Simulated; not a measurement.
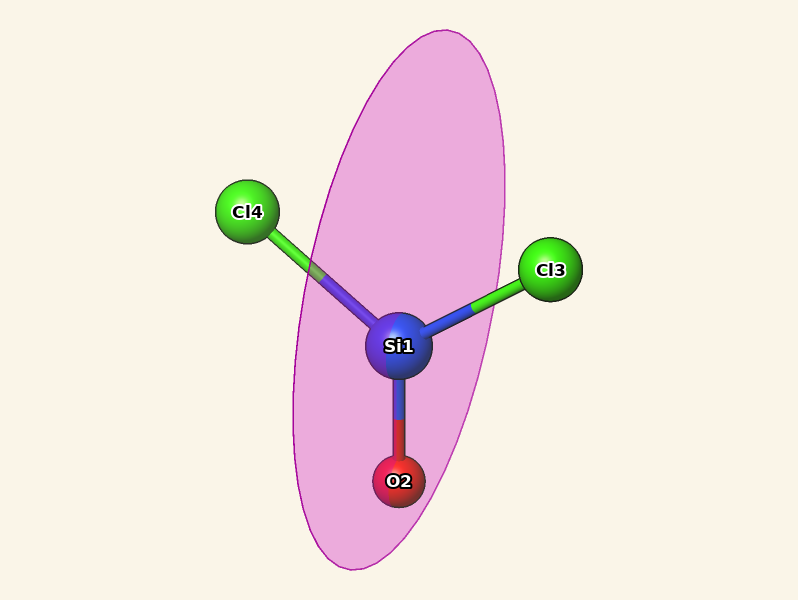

A disc through the centre of mass is drawn in. Atoms fade into the background with distance from the viewer. Computed geometry: PBE0-D4/def2-TZVP optimisation.

Is the plane of the disc a mirror plane of the structure?

Yes. The reflection leaves Si1, O2 in place and moves Cl3 ↔ Cl4. The point group is C2v.

Run time: the PBE0-D4/def2-TZVP relaxation behind this (4 atoms in its input) needed 12 s of wall time on 4 threads of virtual AMD Turin. The host was shared, so the time is rough. The program was a development build.
